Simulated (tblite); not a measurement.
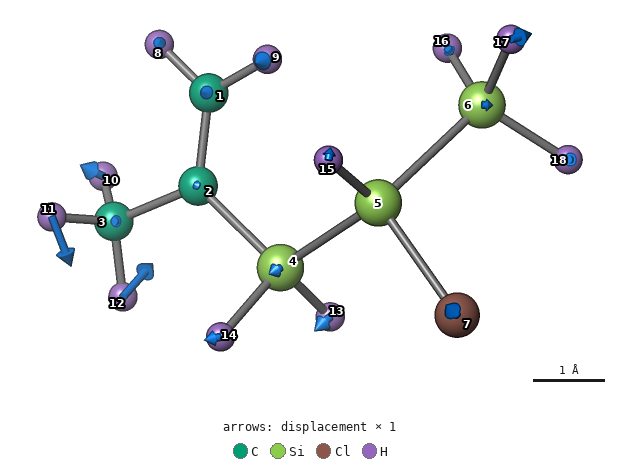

A relaxation of C3H11ClSi3. The starting structure is drawn; blue arrows show the displacements, at their true length. The two geometries are superimposed by the best rigid fit.

A ball-and-stick model, seen at a tilt.

Theory: tblite 0.8.0, GFN2-xTB geometry optimisation, gas phase. 

Which element moves most?

Hydrogen: up to 0.93 Å, against 0.35 Å for chlorine.

Describe the change and its energy.

The atom that moves furthest after the best rigid fit is H12 (0.93 Å). By element the largest moves are H 0.93 Å, Cl 0.35 Å, Si 0.24 Å, C 0.21 Å. Near-neighbour distances that change, for instance: Si4–Si5 2.212 → 2.327 Å, Si5–Si6 2.216 → 2.329 Å, C2–Si4 1.834 → 1.893 Å, Si5–Cl7 2.110 → 2.060 Å. Among the angles between lasting bonds that change: Si5–Si4–H14 107.6° → 115.9°, Si5–Si6–H17 105.9° → 114.1°, Si5–Si6–H16 115.5° → 109.3°. Among other motions, groups turn about C2–C3 by about 40°. The energy falls by 11.4 kcal/mol in 133 geometry steps. The run took 1.4 s on 1 thread of Arm Neoverse V1, on a shared host.
